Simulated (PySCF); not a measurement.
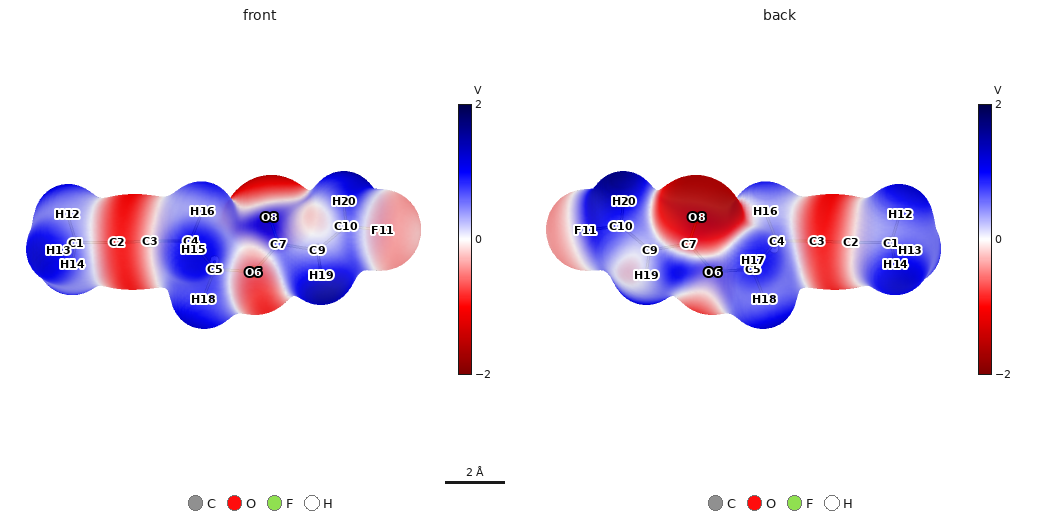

The picture shows: C₈H₉FO₂ (SMILES CC#CCCOC(=O)/C=C/F). The electrostatic potential painted on the density surface at 0.004 e/bohr³, seen from the front and from behind; red is negative and blue positive.

Geometry: GFN2-xTB.

The calculation used PBE0/6-31G*, SCF density, gas phase, non-relativistic (PySCF).

```xyz
20

C     4.7318   -0.1434   -0.2083
C     3.3291    0.0727    0.0720
C     2.1690    0.2498    0.3138
C     0.7633    0.4649    0.5981
C    -0.0273    0.6659   -0.6990
O    -1.3869    1.0051   -0.4293
C    -2.2217   -0.0003   -0.1513
O    -1.9063   -1.1639   -0.1289
C    -3.5803    0.5138    0.1143
C    -4.5634   -0.3274    0.4002
F    -5.8037    0.0826    0.6486
H     5.0357   -1.1279    0.1460
H     5.3343    0.6143    0.2918
H     4.9090   -0.0841   -1.2818
H     0.6484    1.3498    1.2313
H     0.3618   -0.4017    1.1308
H     0.0066   -0.2479   -1.3011
H     0.3734    1.5051   -1.2712
H    -3.7255    1.5808    0.0649
H    -4.4525   -1.4018    0.4561
```

Which sites attract a positive test charge, and which a negative one?

Answer. A positive charge is drawn to the negative regions and a negative charge to the positive ones. The most negative region (about −1.7 V) lies over O8, the most positive (about +1.6 V) over H20. O8 is a likely acceptor of a hydrogen bond.

Cost: the PBE0/6-31G* NMR shielding run behind this (20 atoms in its input) took 31 s on one thread of Arm Neoverse V2, with a peak memory of 0.88 GiB. The host was shared with other jobs, which can slow a run.
